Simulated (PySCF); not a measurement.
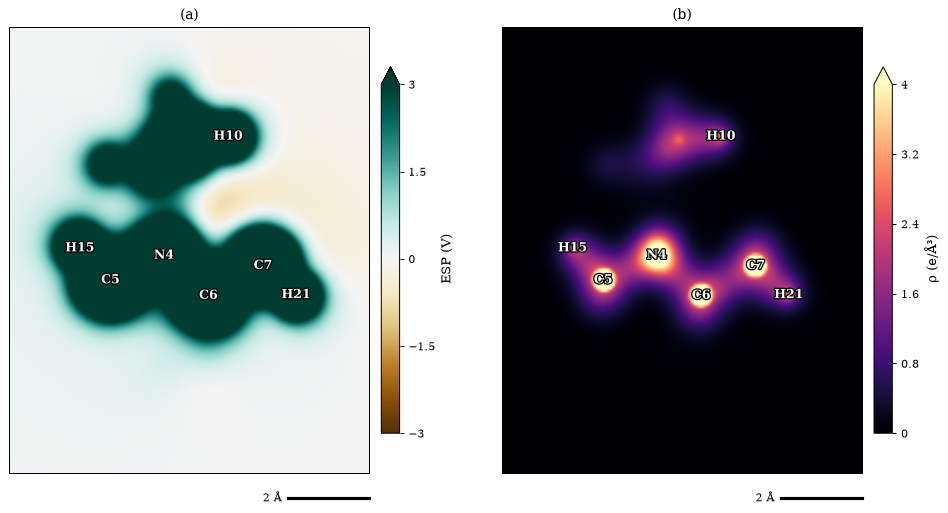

The picture shows: C$_{6}$H$_{16}$N$_{2}$ (SMILES CCNN(C)C(C)C). (a) electrostatic potential; (b) electron density on the plane of atoms C5, N4 and C6.

Geometry: GFN2-xTB.

Computed with PBE0/pcSseg-1, SCF density, gas phase, non-relativistic in PySCF 2.14.0.

Input

```
{"job": {"kind": "nmr", "xc": "PBE0", "basis": "pcSseg-1"}, "charge": 0, "multiplicity": 1}
C      2.362940     0.053760     1.111818
C      2.179868     0.553246    -0.314918
N      0.791223     0.906444    -0.543353
N     -0.079162    -0.210157    -0.485420
C     -0.167897    -0.900303    -1.758936
C     -1.381570     0.216579     0.030807
C     -1.182637     0.896757     1.382827
C     -2.315232    -0.980941     0.195535
H      1.733437    -0.816374     1.271715
H      2.072893     0.827250     1.816684
H      3.400853    -0.217552     1.286806
H      2.548706    -0.215369    -1.015625
H      2.767383     1.461414    -0.474363
H      0.686485     1.413605    -1.427023
H      0.839439    -1.075604    -2.136282
H     -0.645041    -1.867646    -1.625045
H     -0.729455    -0.322506    -2.512594
H     -1.847533     0.940847    -0.667165
H     -0.495453     1.730372     1.282544
H     -0.767551     0.185129     2.090785
H     -2.134545     1.261609     1.759954
H     -1.801713    -1.775434     0.730762
H     -2.658436    -1.363160    -0.761830
H     -3.188737    -0.682200     0.769871
```

Launched as:

```sh
OMP_NUM_THREADS=1 python probes_run.py task.json out
```

**Read the bonding off the picture.**

- The plane passes through N, C and H nuclei.
- C–N (1.45 Å): the density is about 1.9 e/Å³ at the midpoint.
- C–C (1.53 Å): the density is about 1.7 e/Å³ at the midpoint.
- C–H (1.09 Å): the density is about 2 e/Å³ at the midpoint.
- Outside the dense part of the molecule the potential is most negative (−0.7 V) near N3, which lies off the plane.

Cost: the PBE0/pcSseg-1 NMR shielding run behind this (24 atoms in its input) took 55 s of wall time on one thread of Arm Neoverse V1, with a peak memory of 0.92 GiB. The host was shared with other jobs, which can slow a run.
